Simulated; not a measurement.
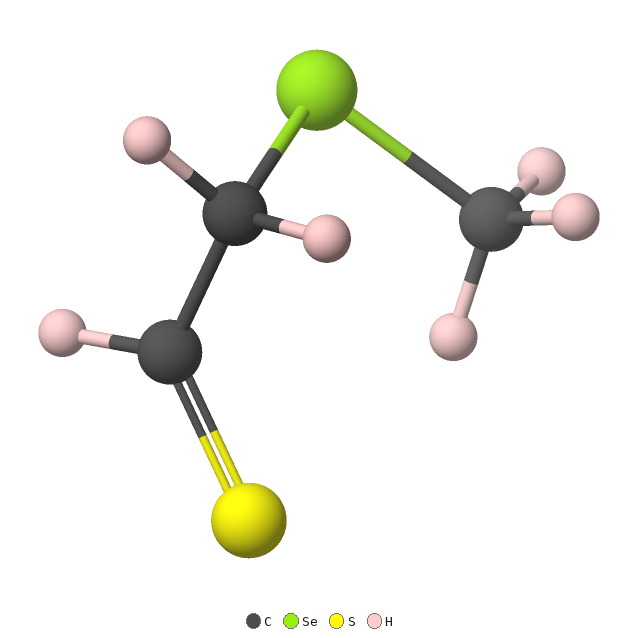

The geometry was computed by an optimisation with PBE0-D4/def2-TZVP. No frequency run is at hand to confirm it as a minimum. Program: an electronic-structure code.

Tabulate HOMO energy (eV) at these levels: B3LYP-D4/def2-TZVPP; PBE-D4/def2-TZVPP; PBE0-D4/def2-TZVPP; r2SCAN-D4/def2-TZVPP; ωB97M-V/def2-TZVPP; ωB97X-V/def2-TZVPP.

```tsv
level	HOMO energy (eV)
B3LYP-D4/def2-TZVPP	−6.18
PBE-D4/def2-TZVPP	−5.19
PBE0-D4/def2-TZVPP	−6.42
r2SCAN-D4/def2-TZVPP	−5.43
ωB97M-V/def2-TZVPP	−8.61
ωB97X-V/def2-TZVPP	−8.76
```

Timing: 6 timed runs behind this (inputs of 11 atoms) took 3.5 to 18 s of wall time each (median 7.5 s), on 4 threads of Arm Neoverse V1. The hosts were shared, so the times are rough. The program was a development build.
